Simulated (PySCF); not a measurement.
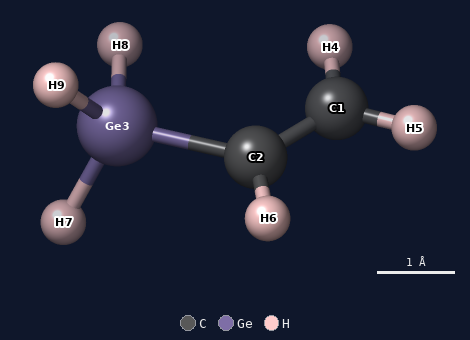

**Figure 1.** The structure as given in the input (ball-and-stick view, seen at a tilt; atoms are numbered from 1 in the order of the input). Sticks mark near contacts. Bond lengths as drawn: C–C 1.34 Å, C–Ge 1.94 Å, C–H 1.10 Å and Ge–H 1.54 Å.

**What a change does: excited-state calculation on C2H6Ge**

System: C2H6Ge.
Method of run A: TDDFT B3LYP/def2-SVPD, vertical, gas phase, core orbitals frozen in the response (PySCF 2.14.0).

The geometry comes from this level: PBE0-D3(BJ)/def2-SVP. Text and figures count atoms from 1; the logs count them from 0 in places.

The input, run A:
```
{"job": {"kind": "uv", "xc": "B3LYP", "basis": "def2-SVPD", "ip": true}, "charge": 0, "multiplicity": 1}
C      1.544706     0.004209    -0.349948
C      0.564702     0.039445     0.557059
Ge    -1.318057    -0.018450     0.095011
H      1.340615    -0.059767    -1.424824
H      2.601162     0.036608    -0.060810
H      0.832982     0.097524     1.619507
H     -2.016146    -1.177985     0.832493
H     -1.445939    -0.222346    -1.425966
H     -2.020653     1.294177     0.495371
```

The first line tells a small driver script what to run in PySCF; the rest is the geometry in Å.

Launched with:
```bash
OMP_NUM_THREADS=1 python <driver script> task.json out
```

Hardware: 1 CPU thread, shared host.

Output (run A):
```
coarse grid: 32608 points
cycle   1  E = -2156.4846874851  dE = -5.906e-01  |g| = 4.849e-01  |ddm| = 3.754e+00
cycle   2  E = -2156.4645992251  dE =  2.009e-02  |g| = 5.790e-01  |ddm| = 1.314e+00
cycle   3  E = -2156.5208383613  dE = -5.624e-02  |g| = 3.266e-02  |ddm| = 8.413e-01
cycle   4  E = -2156.5210365661  dE = -1.982e-04  |g| = 2.341e-02  |ddm| = 6.770e-02
cycle   5  E = -2156.5211625110  dE = -1.259e-04  |g| = 6.933e-03  |ddm| = 2.861e-02
cycle   6  E = -2156.5211767192  dE = -1.421e-05  |g| = 1.328e-03  |ddm| = 8.915e-03
cycle   7  E = -2156.5211771237  dE = -4.045e-07  |g| = 1.118e-04  |ddm| = 2.183e-03
final grid: 67688 points
cycle   8  E = -2156.5211651648  dE = -1.692e-08  |g| = 1.077e-04  |ddm| = 5.311e-03
cycle   9  E = -2156.5211651646  dE =  1.851e-10  |g| = 1.333e-04  |ddm| = 4.285e-04
cycle  10  E = -2156.5211651671  dE = -2.492e-09  |g| = 1.394e-05  |ddm| = 1.817e-04
cycle  11  E = -2156.5211651671  dE = -3.274e-11  |g| = 7.564e-06  |ddm| = 2.779e-05
converged SCF energy = -2156.5211651671

Static polarisability (au): isotropic 58.565, principal 47.612 54.046 74.038

Singlet excitations
state   eV       nm        f      main configurations
  1   6.6423    186.7   0.00195   H-1->L 0.97
  2   6.9840    177.5   0.00321   H->L+1 0.93
  3   7.1034    174.5   0.36821   H->L 0.90
  4   7.4300    166.9   0.02206   H->L+2 0.92
  5   7.6491    162.1   0.00152   H-2->L 0.95
  6   7.7391    160.2   0.00790   H->L+3 0.93
  7   7.9227    156.5   0.00883   H-1->L+1 0.91
  8   8.1193    152.7   0.03503   H->L+4 0.64, H-3->L 0.27
  9   8.1802    151.6   0.00982   H->L+5 0.76, H->L+6 0.15
 10   8.2076    151.1   0.03942   H->L+6 0.34, H-3->L 0.33, H-1->L+2 0.17

Triplet excitations (Tamm-Dancoff, eV): 4.3266 6.1059 6.8388 7.2154
Vertical ionisation energy (delta-SCF) = 10.0541 eV
```

For run B the input was changed thus:
```diff
-"xc": "B3LYP"
+"xc": "PBE0"
```

Predict how the results change.

The total energies belong to different methods, so their difference says nothing on which is more stable or more accurate. The HOMO goes from −7.69 to −7.92 eV. The LUMO goes from −0.60 to −0.37 eV. The lowest excitation goes from 6.64 to 6.71 eV. The strongest computed line goes from 7.10 to 7.21 eV (the strongest in each run, whichever transition that is). The functional changes from B3LYP to PBE0. The number of SCF iterations is the same.

Output (run B):
```
coarse grid: 32608 points
cycle   1  E = -2156.0773349164  dE = -5.980e-01  |g| = 4.207e-01  |ddm| = 3.602e+00
cycle   2  E = -2156.0688372855  dE =  8.498e-03  |g| = 4.710e-01  |ddm| = 1.024e+00
cycle   3  E = -2156.1048057375  dE = -3.597e-02  |g| = 2.153e-02  |ddm| = 6.291e-01
cycle   4  E = -2156.1048554256  dE = -4.969e-05  |g| = 1.923e-02  |ddm| = 5.159e-02
cycle   5  E = -2156.1049472766  dE = -9.185e-05  |g| = 4.116e-03  |ddm| = 2.289e-02
cycle   6  E = -2156.1049524713  dE = -5.195e-06  |g| = 8.497e-04  |ddm| = 5.936e-03
final grid: 67688 points
cycle   7  E = -2156.1049505262  dE =  5.124e-08  |g| = 9.992e-04  |ddm| = 6.048e-03
cycle   8  E = -2156.1049503078  dE =  2.184e-07  |g| = 1.345e-03  |ddm| = 2.775e-03
cycle   9  E = -2156.1049507442  dE = -4.364e-07  |g| = 2.178e-04  |ddm| = 1.649e-03
cycle  10  E = -2156.1049507562  dE = -1.196e-08  |g| = 8.232e-06  |ddm| = 2.223e-04
cycle  11  E = -2156.1049507562  dE = -2.137e-11  |g| = 3.219e-06  |ddm| = 2.092e-05
converged SCF energy = -2156.1049507562

Static polarisability (au): isotropic 57.997, principal 47.232 53.489 73.270

Singlet excitations
state   eV       nm        f      main configurations
  1   6.7051    184.9   0.00187   H-1->L 0.97
  2   7.2057    172.1   0.36022   H->L 0.86
  3   7.2404    171.2   0.02985   H->L+1 0.83
  4   7.7032    161.0   0.02283   H->L+2 0.88, H->L+1 0.09
  5   7.8186    158.6   0.00126   H-2->L 0.96
  6   7.9656    155.6   0.00794   H->L+3 0.94
  7   8.1513    152.1   0.00139   H-1->L+1 0.87
  8   8.3361    148.7   0.04351   H->L+4 0.48, H-3->L 0.41, H-1->L+1 0.09
  9   8.4006    147.6   0.03562   H->L+4 0.38, H-3->L 0.36, H-1->L+2 0.21
 10   8.4640    146.5   0.01434   H->L+5 0.73, H->L+6 0.24

Triplet excitations (Tamm-Dancoff, eV): 4.2335 6.1062 7.0515 7.4229
Vertical ionisation energy (delta-SCF) = 10.0437 eV
```

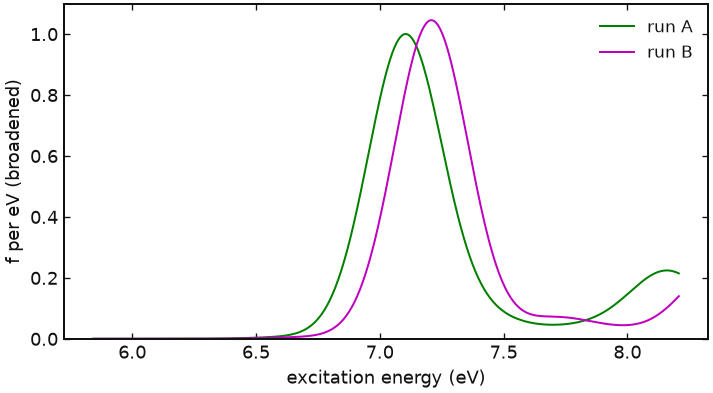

**Figure 2.** Absorption of the two runs from their computed states, each broadened by a Gaussian of 0.35 eV full width; the range ends where the shorter list of states ends.

The two runs side by side:

```tsv
quantity	run A	run B
outcome	converged	converged
total energy (hartree)	−2156.521165	−2156.104951
HOMO (eV)	−7.69	−7.92
LUMO (eV)	−0.60	−0.37
dipole moment (D)	0.59	0.58
lowest excitation (eV)	6.64	6.71
SCF iterations	11	11
strongest computed line (eV)	7.10	7.21
basis functions	126	126
wall time (shared host)	29 s	28 s
```

For both runs: Spin–orbit coupling is left out, which matters for the heavy atoms.

Hardware used for the timed runs behind this: one thread of Arm Neoverse V1. The machines were shared with other jobs.
